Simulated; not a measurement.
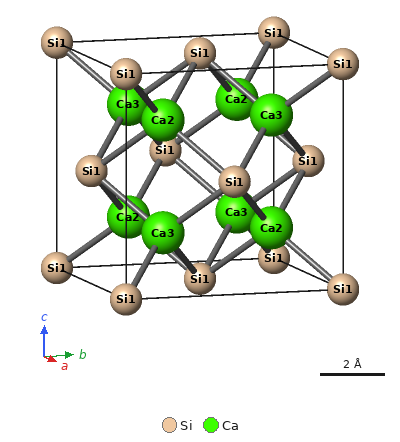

*The structure (ball-and-stick view of the cell 4 times as large as that of the calculation, set on its symmetry axes, seen slightly off an axis; atoms are numbered from 1 in the order of the input). An atom can appear more than once, as a periodic image.*

Near neighbours in the periodic cell (some may lie outside the picture): Si has 8 Ca at 3.10 Å; Ca has 4 Si at 3.10 Å.

Single-point calculation, with input and output: Ca2Si

The run: single-point calculation of Ca2Si (Fm-3m, 3 atoms in the cell). Method and program: DFT, HSE06, plane waves, PAW, no spin polarisation (unnamed code).

The structure was built on a prototype by a generator. The geometry comes from this level: r2SCAN. Figures and captions count atoms from 1; the log counts them from 0 in places.

**The input**
```yaml
crystal:
  lattice:
    - [0.0, 3.5797138328, 3.5797138328]
    - [3.5797138328, 0.0, 3.5797138328]
    - [3.5797138328, 3.5797138328, 0.0]
  atoms:
    - { symbol: Si, position: [0.0, 0.0, 0.0] }
    - { symbol: Ca, position: [0.25, 0.25, 0.25] }
    - { symbol: Ca, position: [0.75, 0.75, 0.75] }
kpoints:
  mp_grid: { grid: [4, 4, 4] }
  band_path:
    path:
      - [0.0, 0.0, 0.0]
      - [0.5, 0.0, 0.5]
      - [0.625, 0.25, 0.625]
      - [0.375, 0.375, 0.75]
      - [0.5, 0.5, 0.5]
      - [0.5, 0.25, 0.75]
      - [0.0, 0.421875, -0.421875]
      - [0.0, 0.5, 0.5]
    npoints: 1
hamiltonian:
  xc: hse06
scf:
  occupations: { method: fixed }
  n_extra_bands: 4
output:
  forces: true
  stress: true
  eigenvalues: true
```

Run as:
```bash
dft run input.yaml --threads 4 --pin off --max-ram 3686MiB --backend cpu --events-out ev --progress --plain --runs-dir out
```

**What the program printed**
```
Warning: output.stress: scf.convergence.dr2_threshold = 1e-7 eV (the SCF's general default) is looser than the 3e-10 eV advised for a printed stress (1e-10 eV for each atom of the cell: 3). What an SCF threshold leaves in a stress goes as its square root, and in the free energy as the threshold itself, and one threshold admits the most on a small cell: of the crystals measured, under no hybrid functional and no lock of the moments, on runs that ended without the residual-converged pass, on stresses that held no estimate of that error, the worst erred by over 100 MPa in a component at 1e-7 eV an atom and by under 5 at 1e-10. Set scf.convergence.dr2_threshold to 3e-10 eV or tighter. The threshold is an SCF's pass mark: one that does not reach it within its budget of iterations ends unconverged, or closes short of it on a stop that the run arms, and scf.convergence.dr2_threshold's page says what that costs each kind of run
Warning: output.stress: scf.exx.energy_threshold = 1e-6 eV is looser than the 3e-8 eV advised for a stress under a hybrid functional (1e-8 eV for each atom of the cell: 3). Every SCF of the exchange loop can meet its threshold on dr2 while the loop round them stops early: no threshold on dr2 bounds what that leaves in the stress. Set scf.exx.energy_threshold to 3e-8 eV or tighter. The threshold is the loop's pass mark: a loop that does not reach it within its budget of cycles ends unconverged, and scf.exx.energy_threshold's page has the law
scf.n_extra_bands = 4 over 12 filled bands (N_el = 24.0): the run solves 16 bands
Engine: dft, aarch64-unknown-linux-gnu
Pseudopotentials: kind: paw
Pseudopotential: Si, paw, valence charge 4, recommended cutoff 420 eV (normal), Si.paw
Pseudopotential: Ca, paw, valence charge 10, recommended cutoff 420 eV (normal), Ca.paw
Functional definition: HSE06
  parameter a = 0.25
  parameter omega = 0.11/bohr
  exchange = pbe_x - a*pbe_x_sr(omega) + a*exact_x_sr(omega)
  correlation = pbe_c
davidson cushion auto → on  (no smearing: the cushion is to keep the highest requested band from converging to the state above it; pin scf.eigensolver.cushion to override)
Crystal: 3 atoms, lattice volume = 91.743 Å³
Basis set: ecut = 420 eV, 1807 PW (Γ), exchange–correlation on 72×72×72 points (8 copies of the dense FFT grid, shifted against one another)
Bands: 16, of which v1, the nominal top of the filled ones, is band 12 counted from 1 (11 counted from 0)
Symmetry: 48 space group operations
Space group: Fm-3m (ITA 225), of the structure as read, at distance tolerance 4.5e-5 Å
k-points: 8 of 64
Non-local potential: Si, projectors of the file, l = 0: 2, l = 1: 2, l = 2: 2
Non-local potential: Ca, projectors of the file, l = 0: 3, l = 1: 2, l = 2: 2
PAW form: soft (Blöchl's): semilocal exchange-correlation on the pseudo side does not see the compensation charge
PAW frozen core: Si, regenerated for the run's functional, and the local potential with it (the file was generated under x = pbe(κ = 0.804, μ = 0.2195149727645171), c = pbe(β = 0.06672455060314922))
PAW frozen core: Ca, regenerated for the run's functional, and the local potential with it (the file was generated under x = pbe(κ = 0.804, μ = 0.2195149727645171), c = pbe(β = 0.06672455060314922))
PAW one-centre angular grid: Si, 110 points (default); XC on 64 Gauss nodes
PAW one-centre angular grid: Ca, 110 points (default); XC on 64 Gauss nodes
Initial density: superposition of atomic densities (neutral atoms: chi_scale 0, normalization atom), corrected by the library's trained network
Initial wavefunctions: pseudopotential atomic-orbital guess
Functional: x = pbe(κ = 0.804, μ = 0.2195149727645171), c = pbe(β = 0.06672455060314922), warm-up for x = pbe(κ = 0.804, μ = 0.2195149727645171) + 0.25 (exact − pbe) at short range (hse, ω = 0.20786987370883472 Å⁻¹), c = pbe(β = 0.06672455060314922); HSE06 as pw.x's `hse` composes it (authors' and Libxc's form: `xc: wpbeh`)
SCF iter   1: F=—  HF=-4270.867501 eV  |F-HF|=—  |Δ(HF+E_count)|=         —  Δρ=1.31e-3  dr2=2.05e-3  ethr=1.77e-3  ⟨swp⟩=13.9  Hψ=788  notcnv=0
preconditioner: auto → none  [insulator: Δε(μ)=0.524 eV  Ē_g=4.585 eV  n_scr=14 (ndim 8)  ℏωp=11.0 eV  f_vac=0.000]
SCF iter   2: F=—  HF=-4270.869179 eV  |F-HF|=—  |Δ(HF+E_count)|=   1.68e-3  Δρ=6.00e-4  dr2=3.15e-4  ethr=8.53e-6  ⟨swp⟩=5.9  Hψ=510  notcnv=0  defer=9
SCF iter   3: F=—  HF=-4270.869360 eV  |F-HF|=—  |Δ(HF+E_count)|=   1.81e-4  Δρ=2.68e-4  dr2=6.88e-5  ethr=1.31e-6  ⟨swp⟩=5.4  Hψ=387  notcnv=0  defer=3
iter 4 solved again at ethr=7.55e-9 eV; its pass at ethr=2.87e-7 eV (dr2=1.81e-6 eV) is discarded
SCF iter   4: F=-4270.869419 eV  HF=-4270.869418 eV  |F-HF|=7.08e-7  |Δ(HF+E_count)|=   5.78e-5  Δρ=4.67e-5  dr2=1.71e-6  ethr=7.55e-9  ⟨swp⟩=6.1  Hψ=801  notcnv=0  defer=2
SCF 1 stopped early in 4 iterations: F = -4270.869419 eV  dr2 = 1.71e-6
  greatest PAW one-centre occupation: 0.995 electrons in one spin orbital (limit 2), on the Ca atom at site 2 (counted from 0), in its partial waves of l = 0
Initial density: handed on by an earlier stage of this run
Initial wavefunctions: those handed on with the density
Functional: x = pbe(κ = 0.804, μ = 0.2195149727645171) + 0.25 (exact − pbe) at short range (hse, ω = 0.20786987370883472 Å⁻¹), c = pbe(β = 0.06672455060314922); HSE06 as pw.x's `hse` composes it (authors' and Libxc's form: `xc: wpbeh`)
Exchange kernel: α = 0.2500, screened, ω = 0.2079 Å⁻¹, Wigner–Seitz truncation, v(0) = 1044.3974 eV·Å³, q-mesh 4×4×4, nearest image of the exchange supercell L = 20.25 Å, pair-density grid 18×18×18, without the augmentation charges, whose exchange is taken in its separable form by FFT convolution over the k-point mesh (sized by the pseudopotential files, 30×30×30 at the most), smooth part of the exact exchange by density-matrix convolution
Frozen-core exchange: fock
SCF iter   1: F=—  HF=-4272.986089 eV  |F-HF|=—  |Δ(HF+E_count)|=         —  Δρ=3.20e-3  dr2=2.25e-2  ethr=7.13e-8  ⟨swp⟩=11.9  Hψ=955  notcnv=0
preconditioner: auto → none  [insulator: Δε(μ)=1.065 eV  Ē_g=5.763 eV  n_scr=14 (ndim 8)  ℏωp=11.0 eV  f_vac=0.000]
SCF iter   2: F=—  HF=-4272.977503 eV  |F-HF|=—  |Δ(HF+E_count)|=   8.59e-3  Δρ=1.29e-3  dr2=2.51e-3  ethr=7.13e-8  ⟨swp⟩=8.2  Hψ=761  notcnv=0
SCF iter   3: F=—  HF=-4272.990041 eV  |F-HF|=—  |Δ(HF+E_count)|=   1.25e-2  Δρ=9.18e-4  dr2=1.31e-3  ethr=7.13e-8  ⟨swp⟩=8.4  Hψ=704  notcnv=0  defer=1
SCF iter   4: F=—  HF=-4272.989532 eV  |F-HF|=—  |Δ(HF+E_count)|=   5.09e-4  Δρ=3.30e-4  dr2=9.54e-5  ethr=7.13e-8  ⟨swp⟩=5.2  Hψ=539  notcnv=0
SCF iter   5: F=—  HF=-4272.989509 eV  |F-HF|=—  |Δ(HF+E_count)|=   2.32e-5  Δρ=2.00e-5  dr2=5.74e-5  ethr=7.13e-8  ⟨swp⟩=4.0  Hψ=426  notcnv=0
SCF iter   6: F=—  HF=-4272.990095 eV  |F-HF|=—  |Δ(HF+E_count)|=   5.85e-4  Δρ=1.48e-4  dr2=6.32e-5  ethr=1.03e-9  ⟨swp⟩=9.0  Hψ=756  notcnv=0  defer=1
SCF iter   7: F=-4272.990071 eV  HF=-4272.990071 eV  |F-HF|=1.89e-7  |Δ(HF+E_count)|=   2.35e-5  Δρ=1.41e-5  dr2=9.88e-7  ethr=1.03e-9  ⟨swp⟩=6.5  Hψ=588  notcnv=0
SCF 2 stopped early in 7 iterations: F = -4272.990071 eV  dr2 = 9.88e-7
  greatest PAW one-centre occupation: 0.996 electrons in one spin orbital (limit 2), on the Ca atom at site 2 (counted from 0), in its partial waves of l = 0
hybrid outer 1: dexx = +1.629e-2 eV, tail = 3.00e-5 eV
Exchange kernel: α = 0.2500, screened, ω = 0.2079 Å⁻¹, Wigner–Seitz truncation, v(0) = 1044.3974 eV·Å³, q-mesh 4×4×4, nearest image of the exchange supercell L = 20.25 Å, pair-density grid 18×18×18, without the augmentation charges, whose exchange is taken in its separable form by FFT convolution over the k-point mesh (sized by the pseudopotential files, 30×30×30 at the most), smooth part of the exact exchange by density-matrix convolution
Frozen-core exchange: fock
SCF iter   1: F=—  HF=-4272.990154 eV  |F-HF|=—  |Δ(HF+E_count)|=         —  Δρ=4.12e-5  dr2=2.77e-6  ethr=6.24e-7  ⟨swp⟩=4.6  Hψ=361  notcnv=0
preconditioner: auto → none  [insulator: Δε(μ)=1.030 eV  Ē_g=5.682 eV  n_scr=14 (ndim 8)  ℏωp=11.0 eV  f_vac=0.000]
SCF iter   2: F=—  HF=-4272.990154 eV  |F-HF|=—  |Δ(HF+E_count)|=   6.30e-7  Δρ=1.48e-5  dr2=4.27e-7  ethr=8.65e-9  ⟨swp⟩=5.1  Hψ=409  notcnv=0  defer=1
SCF iter   3: F=—  HF=-4272.990155 eV  |F-HF|=—  |Δ(HF+E_count)|=   1.25e-6  Δρ=4.16e-6  dr2=2.00e-8  ethr=7.27e-10  ⟨swp⟩=6.0  Hψ=508  notcnv=0  defer=1
SCF iter   4: F=-4272.990155 eV  HF=-4272.990155 eV  |F-HF|=4.33e-10  |Δ(HF+E_count)|=   6.54e-9  Δρ=5.14e-7  dr2=6.90e-9  ethr=5.63e-11  ⟨swp⟩=4.1  Hψ=426  notcnv=0  defer=1
SCF 3 converged in 4 iterations: F = -4272.990155 eV  dr2 = 6.90e-9
  Residual-converged pass: ⟨swp⟩=3.0  Hψ=275  notcnv=0  max |occ|·‖R‖ = 2.3e-6 eV (tolerance 2.4e-6 eV)  dr2=6.77e-9  dr2_onsite=2.23e-11  max |Δocc| = 0.0e0
```

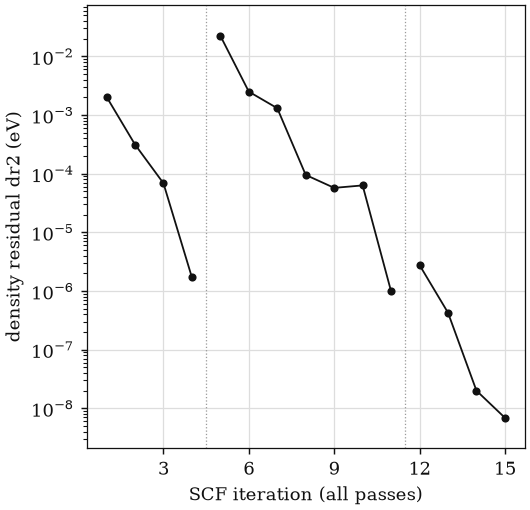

*Convergence of the self-consistent field: density residual dr2 against the SCF iteration. The run starts with a semilocal functional; after that each stretch between dotted lines is one SCF of the hybrid functional between two exact rebuilds of the exchange operator by the outer loop. Early passes are stopped at a loose threshold.*

The passes take 4, 7 and 4 iterations.

```
hybrid outer 2: dexx = +1.833e-6 eV, tail = 2.15e-8 eV, Δε = 2.45e-3 eV (about 6.85e-5 eV left of the loop's levels)
NSCF: frozen V_eff on 8 k-points
hybrid SCF converged: 2 outer / 11 inner (+4 warm-up), last move |dexx| = 1.83e-6 eV, tail = 2.15e-8 eV
Stability not checked: this state was not tested for a lower state beside it, because the functional holds exact exchange (a hybrid, or Hartree-Fock), whose exchange loop this test does not read (fock_operator; see scf.lower_state_search)
Free energy (F): -4272.990155 eV
Frozen-core exchange: fock
Harris-Foulkes:  -4272.990155 eV  (|F-HF|=4.33e-10)
Internal energy: -4272.990155 eV  (E = F + TS)
E sigma→0 (E₀):  -4272.990155 eV
Fermi energy:    4.798281 eV
--- Per-component energies (eV) ---
  E_band       = -359.035769
  E_kinetic    = 593.640837
  E_local      = -1683.788675  (includes V_loc(G=0)·N_el)
  E_nonlocal   = 151.554742
  E_hartree    = 570.195213
  E_xc         = -263.673961
  E_vxc        = -308.666932  (∫ρ·V_xc dr)
  E_exx        = -61.834513  (= α·E_x^exact, valence–valence)
  E_paw        = -2234.592369  (= ΣΔE_a)
  E_vpaw       = -128.496455  (= ΣTr[D̂ρ^β])
  E_aug_tail   = -0.000006  (compensation charges beyond the density's cutoff)
  E_ewald      = -1344.127857
  E_core_change = -0.363567  (= ΣΔE_core)
  E_smearing   = -0.000000  (= −TS)
  E_closure    = 0.000000  (closes the sum)
  Σ components = -4272.990155   (vs F -4272.990155, Δ=-9.09e-13)
--- Forces (eV/Å), atoms counted from 1 ---
  atom   1  Si    -0.00000000     0.00000000    -0.00000000
  atom   2  Ca     0.00000000    -0.00000000    -0.00000000
  atom   3  Ca     0.00000000    -0.00000000    -0.00000000
  max |Σ_I F_I| component: 6.71e-17 eV/Å
--- Stress (GPa, compression-positive) ---
        0.185151       0.000000       0.000000
        0.000000       0.185151       0.000000
        0.000000      -0.000000       0.185151
  P = ⅓ Tr σ = 0.1852 GPa (1.852 kbar)
--- Band table (eV; the first three rows and the last of 8) ---
  k-point 0: bands = ["-39.0943", "-39.0494", "-18.6770", "-18.6770", "-18.6770", "-18.5377", "-18.5377", "-18.5377", "-2.5654", "4.5028", "4.5028", "4.5028", "7.1418", "7.6450", "7.6450", "10.5410"]
  k-point 1: bands = ["-39.0874", "-39.0557", "-18.6651", "-18.6585", "-18.6585", "-18.5670", "-18.5598", "-18.5598", "-2.2030", "3.4211", "4.6508", "4.6508", "7.7903", "7.7903", "8.4373", "9.8849"]
  k-point 2: bands = ["-39.0713", "-39.0713", "-18.6292", "-18.6201", "-18.6135", "-18.6135", "-18.6084", "-18.6084", "-1.7662", "2.6592", "4.7983", "4.7983", "8.0796", "8.0796", "8.1756", "8.7624"]
  k-point 7: bands = ["-39.0711", "-39.0711", "-18.7291", "-18.7212", "-18.6150", "-18.6150", "-18.5125", "-18.5111", "-1.5147", "3.5094", "3.5094", "4.4273", "6.5757", "8.4118", "8.4118", "9.1504"]
```

**File bands.tsv**
```
# k_distance	band_0	band_1	band_2	band_3	band_4	band_5	band_6	band_7	band_8	band_9	band_10	band_11	band_12	band_13	band_14	band_15
# fermi_ev = 4.798281
# lock_threshold_ev = 1e-6
# [0, 0, 0] at k_distance = 0.000000
# [0.5, 0, 0.5] at k_distance = 0.877610
# [0.625, 0.25, 0.625] at k_distance = 1.187892
# [0.375, 0.375, 0.75] at k_distance = 1.725316
# [0.5, 0.5, 0.5] at k_distance = 2.262740
# [0.5, 0.25, 0.75] at k_distance = 2.883304
# [0, 0.421875, -0.421875] at k_distance = 4.716087
# [0, 0.5, 0.5] at k_distance = 6.082407
# levels_relative_to = fermi_ev
# free_energy_ev = -4272.990155
# largest_residual_norms_ev = 2.219e-4 1.554e-4 1.649e-4 1.723e-4 5.656e-4 5.872e-4 6.687e-4 5.369e-4 3.908e-4 2.206e-3 4.216e-3 4.371e-3 1.309e-3 1.590e-3 7.515e-3 1.631e-3
0.000000	-43.892549	-43.847709	-23.475246	-23.475246	-23.475246	-23.335973	-23.335973	-23.335973	-7.363701	-0.295452	-0.295452	-0.295452	2.343474	2.846705	2.846705	5.742737
0.877610	-43.876880	-43.861886	-23.539935	-23.506780	-23.506780	-23.318194	-23.318194	-23.301925	-6.316035	-2.095099	-0.032104	-0.032104	1.029786	2.478029	3.814676	5.166793
1.187892	-43.872518	-43.866305	-23.530645	-23.486205	-23.481758	-23.345702	-23.341368	-23.306711	-6.336020	-1.681318	-1.001364	-0.001236	1.578074	3.243092	3.944193	4.366477
1.725316	-43.872518	-43.866305	-23.530645	-23.486205	-23.481758	-23.345702	-23.341368	-23.306711	-6.336020	-1.681318	-1.001364	-0.001236	1.578074	3.243092	3.944193	4.366477
2.262740	-43.869624	-43.869578	-23.427466	-23.418430	-23.411762	-23.411762	-23.406695	-23.406695	-6.564508	-2.139040	0.000000	0.000000	3.281309	3.281309	3.377274	3.964154
2.883304	-43.869395	-43.869395	-23.527411	-23.519450	-23.413309	-23.413309	-23.310802	-23.309347	-6.313031	-1.288920	-1.288920	-0.370955	1.777436	3.613510	3.613510	4.352080
4.716087	-43.875119	-43.863665	-23.536237	-23.498624	-23.496693	-23.329473	-23.327544	-23.303846	-6.318314	-1.927889	-0.544259	-0.017818	1.301309	2.853263	3.863620	4.797028
6.082407	-43.876880	-43.861886	-23.539935	-23.506780	-23.506780	-23.318194	-23.318194	-23.301925	-6.316035	-2.095099	-0.032104	-0.032104	1.029786	2.478029	3.814676	5.166793
```

**Results in brief**

```csv
quantity,value
outcome,converged
space group (tolerance 0.01 Å),Fm-3m (225)
electrons treated,24
free energy,−4272.9902 eV
Fermi energy,4.798 eV
gap on the k-point mesh,1.03 eV
pressure,0.19 GPa
largest force (length of the vector),under 0.001 eV/Å
hardware,"4 threads of Arm Neoverse V2, 24 GiB of memory available, shared host"
wall time,19 s (CPU time 69 s)
peak memory,0.83 GiB
```

Warnings of the run: the exchange loop's threshold is looser than advised for the stress; the SCF threshold is looser than advised for the printed stress.
